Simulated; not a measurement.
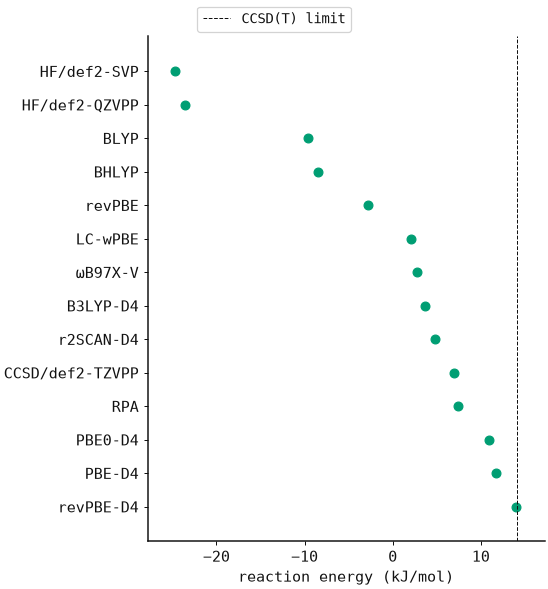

Electronic reaction energy of CH₁₀BNSi₂ (BN(C)[SiH2][SiH3]) + HF (F) → BH₂F (BF) + CH₉NSi₂ (CN[SiH2][SiH3]) (SMILES in brackets) at several levels (functionals in def2-TZVPP unless a basis is named), isolated molecules at PBE0-D4 triple-zeta geometries, minima by their frequencies, no zero-point or thermal terms. The line is frozen-core CCSD(T) at the basis limit (MP2 extrapolated from triple and quadruple zeta, plus CCSD(T) less MP2 in a smaller set). RPA holds a correlation term that converges slowly with the basis, so part of the distance to the limit is basis error. No dispersion term is added to BLYP, BHLYP, revPBE and LC-wPBE. The distance of HF/def2-SVP and CCSD/def2-TZVPP to the limit includes basis error.

**What do zero-point energy and temperature add?**

Zero-point change 0.6 kJ/mol; at 298.15 K and 1 bar the CCSD(T) limit plus thermal terms gives an enthalpy of reaction of 14.5 and a free energy of 3.3 kJ/mol (harmonic PBE0-D4 modes, ideal gas).

**What range do the values span, the line included?**

From −24.7 kJ/mol (HF/def2-SVP) to 14.1 kJ/mol (CCSD(T) limit).

Known limits of this run: one conformer of each flexible molecule.
